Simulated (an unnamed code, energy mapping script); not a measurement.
# TiI2 in the CdI2 structure: J from the energies of magnetic orders, part 3 of 3

How strongly do the moments of TiI2 in the CdI2 structure couple under PBE+U with a computed U? The plan is to run several orders and fit a Heisenberg model.

PBE with U on Ti d by linear response, ortho-atomic projectors; plane waves, U on orthogonalised atomic orbitals unless named otherwise, collinear spin, no spin–orbit coupling.

So far. Step 10 (Order 7: parallel, cell D of 6 atoms): The run ends ferromagnetic. For each magnetic atom its energy differs from the parallel run of the first cell by -0.04 meV, an error that one common reference would have brought in. Step 11 (Compensated +− start in cell D (6 atoms)): The run ends antiferromagnetic, 0.01 meV a magnetic atom below the parallel order of its cell.

### 12. Run 9 (parallel; cell E, 9 atoms)

Level of this step: PBE with U = 4.21 eV on Ti d, ortho-atomic projectors (unnamed code).

The parallel order again, as the reference for this cell.

input.yaml

```yaml
crystal:
  lattice:
    - [4.214663936, 0.0, 0.0]
    - [-2.107331968, 3.650006037, 0.0]
    - [0.0, 0.0, 20.053172625]
  atoms:
    - { symbol: Ti, position: [0.0, 0.0, 0.0], spin: 1.0 }
    - { symbol: Ti, position: [0.0, 0.0, 0.333333333], spin: 1.0 }
    - { symbol: Ti, position: [0.0, 0.0, 0.666666667], spin: 1.0 }
    - { symbol: I, position: [0.333333333, 0.666666667, 0.082642206] }
    - { symbol: I, position: [0.333333333, 0.666666667, 0.41597554] }
    - { symbol: I, position: [0.333333333, 0.666666667, 0.749308873] }
    - { symbol: I, position: [0.666666667, 0.333333333, 0.250691127] }
    - { symbol: I, position: [0.666666667, 0.333333333, 0.58402446] }
    - { symbol: I, position: [0.666666667, 0.333333333, 0.917357794] }
magnetization:
  spin_polarized: true
kpoints:
  mp_grid: { grid: [7, 7, 2] }
hamiltonian:
  xc: pbe
  hubbard:
    sites:
      - { species: Ti, l: d, u_eff: 4.21 }
      - { site: 0, l: d, u_eff: 4.21, starting_ns: [{ spin: up, occupation_matrix: ti1_major }, { spin: down, occupation_matrix: ti1_minor }] }
      - { site: 1, l: d, u_eff: 4.21, starting_ns: [{ spin: up, occupation_matrix: ti1_major }, { spin: down, occupation_matrix: ti1_minor }] }
      - { site: 2, l: d, u_eff: 4.21, starting_ns: [{ spin: up, occupation_matrix: ti1_major }, { spin: down, occupation_matrix: ti1_minor }] }
    projectors: ortho-atomic
    occupation_matrices:
      ti1_major:
        matrix:
          - [0.036, 0.0, 0.0, 0.0, 0.0]
          - [0.0, 0.568, 0.0, 0.0, -0.422]
          - [0.0, 0.0, 0.568, -0.422, 0.0]
          - [0.0, 0.0, -0.422, 0.566, 0.0]
          - [0.0, -0.422, 0.0, 0.0, 0.566]
      ti1_minor:
        matrix:
          - [0.027, 0.0, 0.0, 0.0, 0.0]
          - [0.0, 0.083, 0.0, 0.0, 0.045]
          - [0.0, 0.0, 0.083, 0.045, 0.0]
          - [0.0, 0.0, 0.045, 0.057, 0.0]
          - [0.0, 0.045, 0.0, 0.0, 0.057]
scf:
  occupations: { method: fermi_dirac, width: 0.05 }
output:
  eigenvalues: true
```

The run is started by

```
$ dft run input.yaml --threads 4 --pin off --max-ram 8192MiB --backend cpu --events-out ev --progress --plain --runs-dir out
```

Numbers of over 12 decimals in the logs are rounded to 6 here.

What it wrote:

```text
[...]
Crystal: 9 atoms, lattice volume = 308.489 Å³
Basis set: ecut = 420 eV, 6025 PW (Γ)
Bands: 85, of which v1, the nominal top of the filled ones, is band 69 counted from 1 (68 counted from 0)
Symmetry: 36 space group operations
[...]
k-points: 16 of 98
[...]
Starting moments: Σ|m| = 3 μB on 3 of 9 sites
[...]
k-point 0 ↑: bands = [... 65 lower, 5.6818, 5.6818, 5.6818, 5.6818, 5.7883, 5.7883, 6.0601, 9.5204, ... 12 higher]
  k-point 1 ↑: bands = [... 65 lower, 5.6415, 5.7070, 5.7070, 5.7546, 5.7546, 5.7546, 5.7546, 9.5151, ... 12 higher]
  k-point 2 ↑: bands = [... 65 lower, 5.5021, 5.6422, 5.6692, 5.8358, 5.9297, 5.9383, 5.9517, 9.6726, ... 12 higher]
  k-point 15 ↓: bands = [... 65 lower, 5.1734, 10.5021, 10.5021, 10.5812, 10.8436, 10.8436, 11.0437, 11.1635, ... 12 higher]
Occupation matrices written to <dir>
[key lines of the parts left out:]
SCF converged after 14 iterations
Magnetization: 6.0000 μB (72.0000 up, 66.0000 down)
Free energy (F): -52577.506729 eV
Fermi energy:    7.905289 eV
```

Run time: 21 s. Hardware: 4 threads of Arm Neoverse V1, shared host; peak memory 1.3 GiB; 80 s of CPU time.

The run ends ferromagnetic. For each magnetic atom its energy differs from the parallel run of the first cell by -0.05 meV, an error that one common reference would have brought in.

### 13. Order 10: uncompensated ++−, cell E of 9 atoms

This order reverses 0 of the 6 neighbours at 4.21 Å, 1.33 of the 2 neighbours at 6.68 Å and 0 of the 6 neighbours at 7.30 Å, counted for an average magnetic atom.

input.yaml, as its differences from that of step 12:

```diff
@@ -8,3 +8,3 @@
     - { symbol: Ti, position: [0.0, 0.0, 0.333333333], spin: 1.0 }
-    - { symbol: Ti, position: [0.0, 0.0, 0.666666667], spin: 1.0 }
+    - { symbol: Ti, position: [0.0, 0.0, 0.666666667], spin: -1.0 }
     - { symbol: I, position: [0.333333333, 0.666666667, 0.082642206] }
@@ -26,3 +26,3 @@
       - { site: 1, l: d, u_eff: 4.21, starting_ns: [{ spin: up, occupation_matrix: ti1_major }, { spin: down, occupation_matrix: ti1_minor }] }
-      - { site: 2, l: d, u_eff: 4.21, starting_ns: [{ spin: up, occupation_matrix: ti1_major }, { spin: down, occupation_matrix: ti1_minor }] }
+      - { site: 2, l: d, u_eff: 4.21, starting_ns: [{ spin: up, occupation_matrix: ti1_minor }, { spin: down, occupation_matrix: ti1_major }] }
     projectors: ortho-atomic
```

What it wrote:

```text
[...]
Crystal: 9 atoms, lattice volume = 308.489 Å³
Basis set: ecut = 420 eV, 6025 PW (Γ)
Bands: 85, of which v1, the nominal top of the filled ones, is band 69 counted from 1 (68 counted from 0)
Symmetry: 12 space group operations
[...]
k-points: 16 of 98
[...]
Starting moments: Σ|m| = 3 μB on 3 of 9 sites
[...]
k-point 0 ↑: bands = [... 65 lower, 5.6834, 5.6834, 5.7900, 5.7900, 6.0533, 9.5205, 9.5321, 10.2293, ... 12 higher]
  k-point 1 ↑: bands = [... 65 lower, 5.7192, 5.7549, 5.7549, 5.7574, 5.7574, 9.5206, 9.5321, 10.2409, ... 12 higher]
  k-point 2 ↑: bands = [... 65 lower, 5.5792, 5.6585, 5.8775, 5.9347, 5.9415, 9.6912, 9.7291, 10.1018, ... 12 higher]
  k-point 15 ↓: bands = [... 65 lower, 5.1196, 5.9486, 6.0383, 9.7135, 10.1299, 10.3698, 10.5297, 10.5547, ... 12 higher]
Occupation matrices written to <dir>
[key lines of the parts left out:]
SCF converged after 15 iterations
Magnetization: 2.0000 μB (70.0000 up, 68.0000 down)
Free energy (F): -52577.506751 eV
Fermi energy:    7.902076 eV
```

Run time: 26 s. Hardware: 4 threads; peak memory 1.4 GiB; 1.7 min of CPU time.

The run ends ferrimagnetic, 0.01 meV a magnetic atom below the parallel order of its cell.

### 14. From energies to couplings

Each energy difference is a sum of couplings weighted by the pairs that the order reverses. A few near shells are fitted to the differences by least squares. Energies are those extrapolated to zero occupation width, not the free energies F.

The orders that converged (zero: parallel moments in the same cell):

| order | atoms | energy (meV a magnetic atom) | moments (μB) | moments kept as typed | opposed neighbours at 4.21, 6.68, 7.30 Å |
| --- | --- | --- | --- | --- | --- |
| parallel in cell A | 6 | 0.00 | 1.73 | yes | 0, 0, 0 |
| compensated +− in cell A | 6 | -6.22 | 1.71 | yes | 4, 0, 4 |
| parallel in cell B | 6 | 0.00 | 1.73 | yes | 0, 0, 0 |
| compensated +− in cell B | 6 | -6.20 | 1.71 | yes | 4, 2, 4 |
| parallel in cell C | 9 | 0.00 | 1.73 | yes | 0, 0, 0 |
| uncompensated ++− in cell C | 9 | -5.29 | 1.71 to 1.72 | yes | 4, 0, 0 |
| parallel in cell D | 6 | 0.00 | 1.73 | yes | 0, 0, 0 |
| compensated +− in cell D | 6 | -0.01 | 1.73 | yes | 0, 2, 0 |
| parallel in cell E | 9 | 0.00 | 1.73 | yes | 0, 0, 0 |
| uncompensated ++− in cell E | 9 | -0.01 | 1.73 | yes | 0, 1.33, 0 |

Fitted to E = −Σ J e·e over ordered pairs of unit vectors (J > 0 favours parallel moments):

| pair | distance (Å) | neighbours | J (meV) |
| --- | --- | --- | --- |
| Ti–Ti | 4.21 | 6 | -0.662 |
| Ti–Ti | 6.68 | 2 | -0.00118 |
| Ti–Ti | 7.30 | 6 | -0.114 |

These orders cannot tell some unfitted shells from fitted ones: the value at 4.21 Å holds J(4.21) + J(8.43) and the value at 7.30 Å holds J(7.30) − J(8.43); other unfitted shells add to the values wholly or in part.

Adding the shell at 7.90 Å gives -0.66, 0.0016, -0.12 and -7.0e-4 meV and a mean-field temperature of 12.0 K.

Limits of this fit: couplings between layers, chains or clusters are absent from the fit or under 2 % of the largest, so temperatures below mark short-range order; it ranks the two lowest orders otherwise than their energies do.

In mean field these couplings order at 12.0 K, and give a Curie–Weiss temperature of -36.0 K.

### 15. Finite temperature

Mean field ignores fluctuations and overstates the ordering temperature, so the model is also sampled. The heat capacity peaks where order sets in.

Classical unit spins with these couplings on 10×6×6 copies of a cell that holds the lowest order (720 spins), heat-bath sweeps, cooled from random directions, 1435 sweeps to settle and 4305 measured at each temperature, averaged over 4 runs.

| T (K) | heat capacity (k_B a spin) |
| --- | --- |
| 1.44 | 1.02 |
| 2.47 | 1.17 |
| 3.49 | 1.71 |
| 4.00 | 1.18 |
| 5.03 | 0.77 |
| 6.05 | 0.61 |
| 7.59 | 0.49 |
| 8.61 | 0.44 |
| 9.64 | 0.40 |
| 10.7 | 0.37 |
| 12.2 | 0.32 |
| 13.2 | 0.31 |

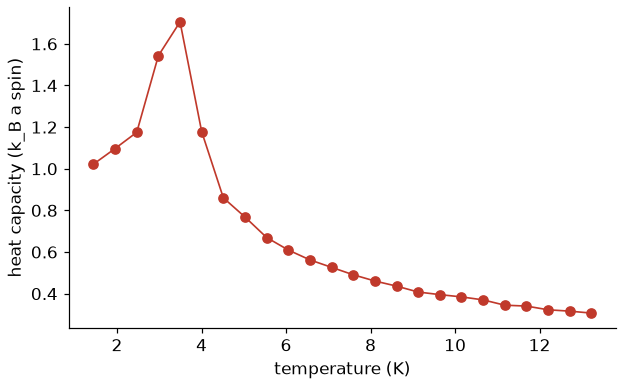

Heat capacity against temperature.

The smoothed heat capacity has a broad peak at 3.3 K. Uncoupled layers or chains point independently, so no order parameter of the whole is shown.

### 16. Against another level

The first set of orders, under PBE+U (3 eV), took 14 min of CPU time summed over its finished orders (seed run apart), these 14 min, beside 12 min for the response run.

| quantity | this set | first set |
| --- | --- | --- |
| J at 4.21 Å, meV | -0.662 | -0.956 |
| J at 6.68 Å, meV | -0.00118 | 0.00708 |
| J at 7.30 Å, meV | -0.114 | -0.187 |
| ordering temperature, mean field, K | 12.0 | 17.8 |
| heat-capacity peak, Monte Carlo, K | 3.3 | 5.3 |

The coupling that led in the first set goes from -0.956 to -0.662 meV.

### 17. Results

```
lowest order tried                                              : compensated +− in cell A
largest fitted value (a combination of shells), Ti–Ti at 4.21 Å : -0.662 meV
ordering temperature, mean field                                : 12.0 K
heat-capacity peak, Monte Carlo                                 : 3.3 K
```

What this shows: Of the orders tried, TiI2 in the CdI2 structure prefers the order “compensated +− in cell A” under PBE+U (4.21 eV, computed), with 4 of 6 neighbours at 4.21 Å, 0 of 2 neighbours at 6.68 Å and 4 of 6 neighbours at 7.30 Å opposed. The next opposed order lies only 0.01 meV higher, so the two are not resolved. The coupling at 4.21 Å is 0.69 times that of the first set, at 1.9 times the CPU time. The largest fitted value is -0.66 meV, at 4.21 Å. It is a combination of shells that these orders cannot split, so neither its size nor its sign can be laid on that pair alone. The orders also reverse pairs at 7.90 and 8.43 Å, which are not fitted, so the fitted values hold their part too. With 5 differences for 3 couplings the fit misses by 0.0084 meV at most, a small part of the spread. In the fitted orders moments change by up to 1.3 % against the parallel run of the same cell, so their size stays put. The fitted couplings above 2 % of the largest link the moments within layers only, where isotropic couplings give no order above 0 K. The peak at 3.3 K marks where short-range order sets in on this finite lattice; real ordering needs anisotropy or weaker couplings in the other directions. The Curie–Weiss temperature is 11 times the peak temperature in size, a mark of frustration. The cell was built from a prototype and relaxed; a distortion that needs a larger cell, or another structure that the compound may prefer, is not captured.

[Logs and program files are shortened in this print: banners, set-up blocks, solver, clock and traceback lines can be left out without a mark of their own.]

[Logs are printed without paths, hosts, clocks, repeated set-up lines and the standing remarks that a program may print on its own settings, such as how far it seeks lower states.]

[Hosts, paths, dates, database ids (printed as entryN), source tags and the programs' standing remarks are cut or masked in the printed files.]

[Where a cell is said to come from a database of computed structures, the database is the Materials Project.]
